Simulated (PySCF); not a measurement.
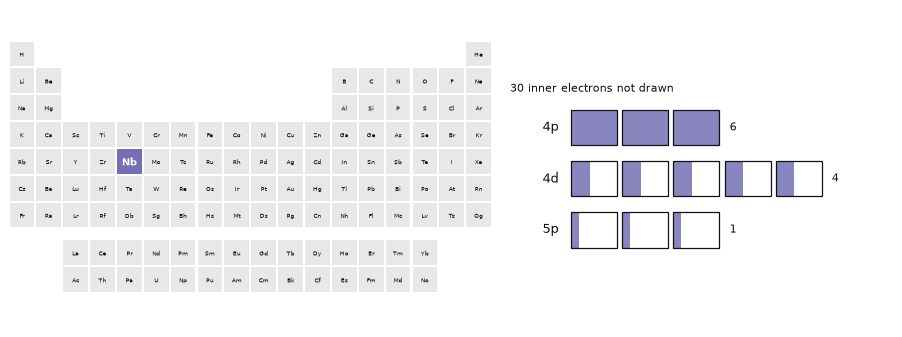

Fig. 1: Left, the place of niobium in the periodic table; right, the outer shells of the nominal configuration: a box for each of the 2l + 1 orbitals, shaded by the share of the shell that is filled, with the electron count at the right.

**Atomic calculation, with input and output: Nb**

System: Nb, configuration 1s2 2s2 2p6 3s2 3p6 3d10 4s2 4p6 4d4 5p1, multiplicity 6.
Method: unrestricted M06, aug-cc-pwCVDZ-PP with ECP28, scalar-relativistic core potential (PySCF).

**Input**
```python
from pyscf import gto, scf, dft, mp, cc
mol = gto.M(atom="Nb 0 0 0", charge=0, spin=5, symmetry="D2h",
            basis="aug-cc-pwCVDZ-PP",
            ecp="aug-cc-pwCVDZ-PP")
mf = dft.UKS(mol, xc="M06")
mf.irrep_nelec = {'Ag': (2, 1), 'B1g': (1, 0), 'B2g': (1, 0), 'B3g': (1, 0), 'B1u': (2, 1), 'B2u': (1, 1), 'B3u': (1, 1)}
mf.kernel()
```

The script is an equivalent of what the driver set up; the driver started from orbitals of its own, so the log can be shorter than this script's would be, and it computed the properties (radii, ⟨L²⟩, response) afterwards. It held the occupations shell by shell, which the script's counts by irreducible representation don't always enforce.

**The program's output (extracts)**
```
damping factor = 0
level_shift factor = 0
DIIS = <class 'pyscf.scf.diis.CDIIS'>
diis_start_cycle = 1
diis_space = 10
diis_damp = 0
SCF conv_tol = 1e-09
SCF conv_tol_grad = None
number electrons alpha = 9  beta = 4
XC functionals = M06
    Y. Zhao and D. G. Truhlar.,  Theor. Chem. Acc. 120, 215 (2008)
    Y. Zhao and D. G. Truhlar.,  Theor. Chem. Acc. 120, 215 (2008)
cycle= 1 E= -56.4708344392416  delta_E= -0.00473  |g|= 0.0114  |ddm|= 0.968
cycle= 2 E= -56.4709414486627  delta_E= -0.000107  |g|= 0.0056  |ddm|= 0.328
cycle= 3 E= -56.4709654511316  delta_E= -2.4e-05  |g|= 0.00375  |ddm|= 0.0586
cycle= 4 E= -56.4709279056076  delta_E= 3.75e-05  |g|= 0.00709  |ddm|= 0.0515
cycle= 5 E= -56.4709106676345  delta_E= 1.72e-05  |g|= 0.00853  |ddm|= 0.0232
cycle= 6 E= -56.4708738957779  delta_E= 3.68e-05  |g|= 0.0108  |ddm|= 0.0241
cycle= 7 E= -56.4708906225454  delta_E= -1.67e-05  |g|= 0.0111  |ddm|= 0.0128
cycle= 8 E= -56.4707520843988  delta_E= 0.000139  |g|= 0.0178  |ddm|= 0.26
cycle= 9 E= -56.4696654730857  delta_E= 0.00109  |g|= 0.0434  |ddm|= 0.629
cycle= 10 E= -56.4665725395298  delta_E= 0.00309  |g|= 0.0791  |ddm|= 0.514
[... 84 cycles left out ...]
cycle= 45 E= -56.470964015958  delta_E= -1.33e-07  |g|= 0.00208  |ddm|= 0.0227
cycle= 46 E= -56.4709638382674  delta_E= 1.78e-07  |g|= 0.00199  |ddm|= 0.00491
cycle= 47 E= -56.4709646600495  delta_E= -8.22e-07  |g|= 0.00219  |ddm|= 0.00764
cycle= 48 E= -56.4709660062245  delta_E= -1.35e-06  |g|= 0.00435  |ddm|= 0.0045
cycle= 49 E= -56.4709647312082  delta_E= 1.28e-06  |g|= 0.00204  |ddm|= 0.00237
cycle= 50 E= -56.4709642541637  delta_E= 4.77e-07  |g|= 0.00182  |ddm|= 0.00263
cycle= 51 E= -56.4709634887799  delta_E= 7.65e-07  |g|= 0.00186  |ddm|= 0.00667
cycle= 52 E= -56.4709630599727  delta_E= 4.29e-07  |g|= 0.002  |ddm|= 0.00374
cycle= 53 E= -56.4709652586779  delta_E= -2.2e-06  |g|= 0.00172  |ddm|= 0.0244
cycle= 54 E= -56.4709675309616  delta_E= -2.27e-06  |g|= 0.00286  |ddm|=
```

**What the run reported**

- outcome: not converged
- total energy (valence electrons, under a core potential): −56.470964 hartree
- ⟨S²⟩: 8.750
- ⟨L²⟩: 8.02
- SCF iterations: 170
- hardware: 1 CPU thread, shared host
- CPU time: 74 s (integrals apart)

**Diagnosis**

The run did not meet its convergence test in 170 iterations, so its last values are not results. This is not the ground configuration of the species. ⟨L²⟩ departs from that of the intended term, so the determinant mixes terms.
